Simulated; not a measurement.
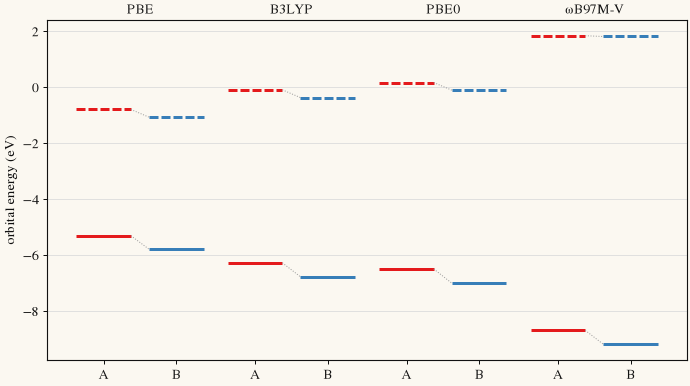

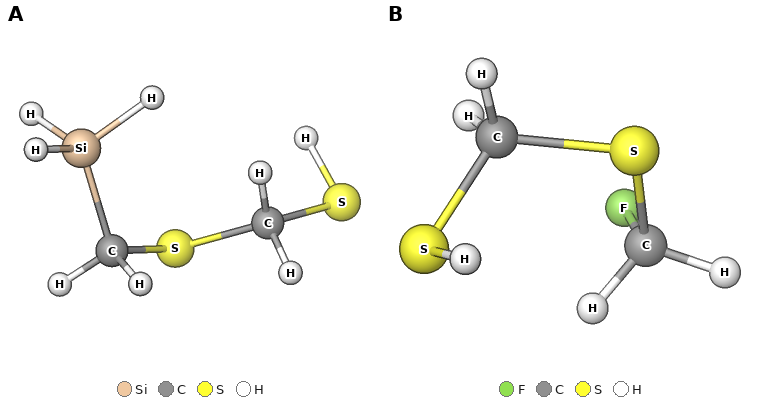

One change: A, C₂H₈S₂Si (SMILES [SiH3]CSCS), becomes B, C₂H₅FS₂ (SMILES FCSCS). SiH₃ on C is replaced by F. HOMO (solid) and LUMO (dashed) computed in def2-TZVPP at PBE0-D4/def2-TZVP geometries, both minima by their frequencies, gas phase. Empty levels above zero depend strongly on the basis.

### What does the change do to HOMO and LUMO?

PBE: the HOMO falls by 0.48 eV, the LUMO falls by 0.28 eV, and the separation goes from 4.51 to 4.72 eV. B3LYP: the HOMO falls by 0.50 eV, the LUMO falls by 0.28 eV, and the separation goes from 6.18 to 6.40 eV. PBE0: the HOMO falls by 0.51 eV, the LUMO falls by 0.27 eV, and the separation goes from 6.66 to 6.90 eV. ωB97M-V: the HOMO falls by 0.50 eV, the LUMO falls by 0.03 eV, and the separation goes from 10.53 to 11.00 eV.

### Do the functionals agree on the effect?

They agree on the direction for both levels; the HOMO shift lies between −0.51 and −0.48 eV and the LUMO shift between −0.28 and −0.03 eV, while the separations themselves differ by up to 6.3 eV between functionals.

Caveats: one conformer of each flexible molecule.
